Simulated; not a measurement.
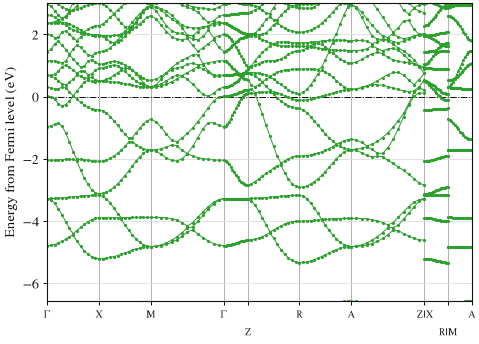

Band structure. Energies are counted from the Fermi level.

**Which of these calculations gave it?**
A. CdO, space group Fm-3m, 2 atoms in the cell; PBEsol
B. V₃MoSe₈, space group P-3m1, 12 atoms in the cell; LDA
C. Ca₃SiS, space group P4/mmm (No. 123), 5 atoms in the cell; PBE

C. A metal: 3 bands cross the Fermi level along this path. The last band that the electron count would fill rises to 0.27 eV above the Fermi level between A and Z, leaving holes there, and the next band dips to 0.12 eV below it at R, holding electrons: an overlap of 0.38 eV. At X the nearest levels lie 0.43 eV below and 0.49 eV above the Fermi level. A primitive tetragonal lattice: the path Γ–X–M–Γ–Z–R–A–Z|X–R|M–A runs through the special points of its Brillouin zone.

Method: DFT PBE, scalar-relativistic, plane waves, PAW, no spin polarisation, 10×10×4 k mesh, 420 eV cutoff.

The structure is an invented one, so it need not be a known or stable phase.

Time and hardware: 3 timed runs behind this (inputs of 2 to 12 atoms) took 15 s to 4.3 min of wall time each, on 1 to 4 threads of various Arm Neoverse and Intel Xeon processors. The hosts were shared with other jobs. The program was a development build.
